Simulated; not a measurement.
The input:

```
crystal:
  lattice:
    - [3.9879609043, 0.0, 0.0]
    - [0.0, 3.9879609043, 0.0]
    - [0.0, 0.0, 22.4438944762]
  atoms:
    - { symbol: Pb, position: [0.0, 0.5, 0.3339680383] }
    - { symbol: O, position: [0.0, 0.0, 0.3867982764] }
    - { symbol: O, position: [0.5, 0.5, 0.3867982764] }
    - { symbol: Pb, position: [0.5, 0.0, 0.4396850881] }
    - { symbol: Pb, position: [0.0, 0.5, 0.5603148885] }
    - { symbol: O, position: [0.0, 0.0, 0.6132017397] }
    - { symbol: O, position: [0.5, 0.5, 0.6132017397] }
    - { symbol: Pb, position: [0.5, 0.0, 0.6660319529] }
basis:
  ecutwfc: 420
kpoints:
  mp_grid: { grid: [7, 7, 1] }
  band_path:
    path: [[0.5, 0, 0], [0, 0, 0], [0.5, 0.5, 0], [0.5, 0, 0]]
    npoints: 12
hamiltonian:
  xc: pbesol
scf:
  occupations: { method: gaussian, width: 0.05 }
  n_extra_bands: 22
output:
  forces: true
  eigenvalues: true
  populations: true
  fatbands: true
  write_density: true
  write_potential: true
  elf: true
  volumetric_format: npy
efield:
  axis: 3
  dipole_correction: true
  ramp_width: 0.04
```

Command:
```bash
dft run input.yaml --threads 2 --pin off --max-ram 5632MiB --backend cpu --events-out ev --progress --plain --runs-dir out
```

What does the calculation give for the electronic structure? The path is X–Γ–M–X.

The material is gapped. The gap along this path is 1.97 eV and indirect, from the valence-band top between X and Γ to the conduction-band bottom at M; the smallest direct gap is 2.17 eV, at Γ. The top valence band spans 1.2 eV and the lowest conduction band 1.1 eV. The direct gaps are 2.17 eV at Γ, 3.95 eV at X and 2.79 eV at M.

Spin-orbit coupling is left out, which matters for Pb.

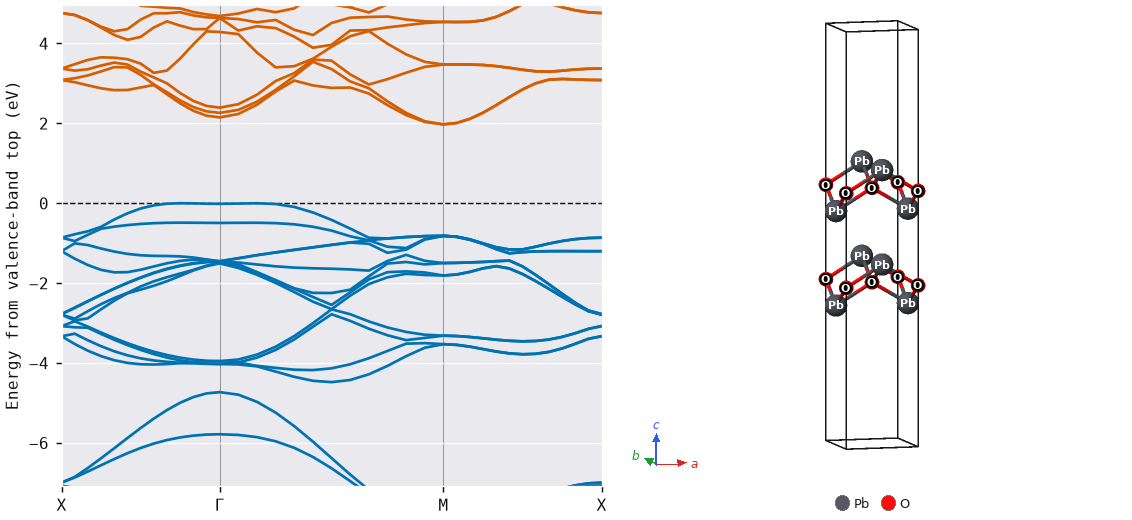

Band structure, beside the structure. Energies are counted from the top of the valence band.

The PBEsol single point behind this (8 atoms in its input) took 68 s on 2 threads of Arm Neoverse V1, with a peak memory of 0.86 GiB. The host was shared, and the program was a development build.
